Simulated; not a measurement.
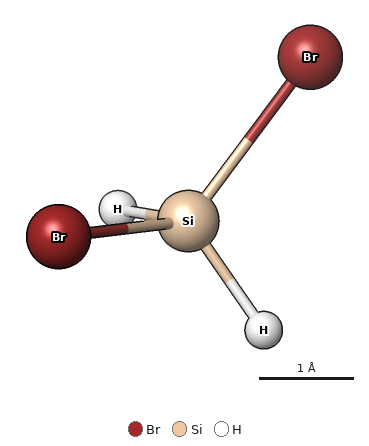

Figure 1. The input geometry (ball-and-stick view, seen at a tilt).

**SiH$_{2}$Br$_{2}$: frequency calculation**

- system: SiH$_{2}$Br$_{2}$, SMILES Br[SiH2]Br
- method: HF/STO-3G, RHF

The geometry was optimised with HF/STO-3G. Figures and captions count atoms from 1; the log counts them from 0 in places.

## Input
```yaml
crystal:
  periodic: [false, false, false]
  atoms:
    - {symbol: Br, position_ang: [-1.664571, -1.246389, 0.367683]}
    - {symbol: Si, position_ang: [0.154895, -0.045271, 0.053507]}
    - {symbol: Br, position_ang: [-0.283752, 1.815501, -1.040537]}
    - {symbol: H, position_ang: [1.085749, -0.813501, -0.704252]}
    - {symbol: H, position_ang: [0.707668, 0.289650, 1.323599]}
basis:
  gaussian:
    orbitals: STO-3G
phonons:
  temperatures:
    t_min: 298.15
    t_max: 298.15
    t_step: 1
hamiltonian:
  xc: hf
```

Command:
```bash
dft run job.yaml --threads 1 --pin off --max-ram 3480MiB --events-out events.jsonl --progress --plain --runs-dir runs
```

## The program's output
```
Functional definition: HF
  name "HF"
  exchange = exact_x
  correlation = 0
500 factors; integrals over basis functions are off by at most 7.0e-6 eV
mean field evaluation 1: about -146291.7208 eV, gradient 1.9e1 eV
mean field evaluation 2: about -146291.7373 eV, gradient 1.9e1 eV
mean field evaluation 4: about -146293.7086 eV, gradient 7.1e-1 eV
mean field evaluation 8: about -146293.7123 eV, gradient 8.2e-6 eV
mean field -146293.71227315 eV, -5376.1947645984 hartree, gradient 9.8e-6 eV, S^2 0.000000; 0 other end points of the search recorded, 0 dependent functions left out
the calculation of the forces begins
reference -146293.71227315 eV, -5376.1947645984 hartree; 43, 43 occupied and 4, 4 virtual orbitals, 500 factors
these checks for a lower state are left out or cut short: stability, starts, cluster_reference, orbital_swaps, neighbouring_geometries, increment
500 factors; integrals over basis functions are off by at most 7.0e-6 eV
mean field evaluation 16: about -146293.7122 eV, gradient 8.9e-6 eV
mean field -146293.71224675 eV, -5376.1947636284 hartree, gradient 8.9e-6 eV, S^2 0.000000; 0 other end points of the search recorded, 0 dependent functions left out
[... from here on the field's lines of each further geometry are left out, up to the last ...]
the calculation of the forces begins
reference -146293.71223982 eV, -5376.1947633738 hartree; 43, 43 occupied and 4, 4 virtual orbitals, 500 factors
these checks for a lower state are left out or cut short: stability, starts, cluster_reference, orbital_swaps, neighbouring_geometries, increment
500 factors; integrals over basis functions are off by at most 7.0e-6 eV
mean field -146293.71223941 eV, -5376.1947633588 hartree, gradient 8.9e-6 eV, S^2 0.000000; 0 other end points of the search recorded, 0 dependent functions left out
the calculation of the forces begins
reference -146293.71223941 eV, -5376.1947633588 hartree; 43, 43 occupied and 4, 4 virtual orbitals, 500 factors
Total energy: -146293.71227315 eV, -5376.1947645984 hartree
Atom 0 at    -1.664571    -1.246389     0.367683 Å, force     0.000097    -0.000071     0.000057 eV/Å
Atom 1 at     0.154895    -0.045271     0.053507 Å, force     0.000370     0.000107     0.000011 eV/Å
Atom 2 at    -0.283752     1.815501    -1.040537 Å, force    -0.000083     0.000245    -0.000148 eV/Å
Atom 3 at     1.085749    -0.813501    -0.704252 Å, force    -0.000198    -0.000122     0.000075 eV/Å
Atom 4 at     0.707668     0.289650     1.323599 Å, force    -0.000186    -0.000159     0.000006 eV/Å
Dipole moment:     0.409512    -0.119668     0.141451 e Å
Vibrations: 142.79 483.96 595.88 645.77 892.60 1041.78 1187.54 2862.82 2902.56 cm⁻¹, zero-point energy 0.666768 eV
```

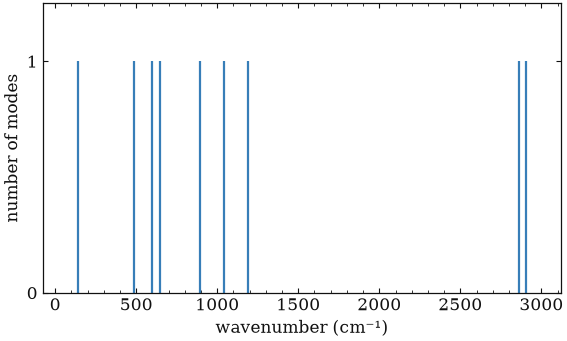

Figure 2. Harmonic vibrational wavenumbers from the force constants; neighbouring modes closer than 13 cm⁻¹ are counted in one stick. 9 modes from 143 to 2903 cm⁻¹, none imaginary.

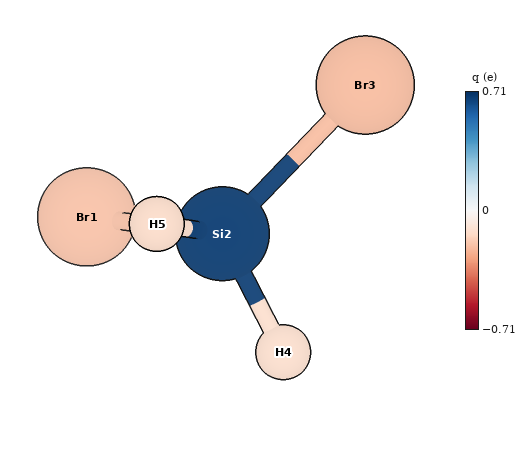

Figure 3. Mulliken charges, as the colour of each atom (ball-and-stick view, seen at a tilt; atoms are numbered from 1 in the order of the input). By element: Br −0.22, Si +0.67 and H −0.12 e.

## Key numbers

```csv
quantity,value
outcome,converged
total energy,−5376.194765 hartree
basis functions,47
largest force,0.000 eV/Å
zero-point energy,0.024503 hartree
dipole moment,2.16 D
"wavenumbers, lowest and highest",143 and 2903 cm⁻¹
hardware,"1 thread of Arm Neoverse V1, 24 GiB of memory available, shared host"
wall time,12 s
peak memory,0.1 GiB
```
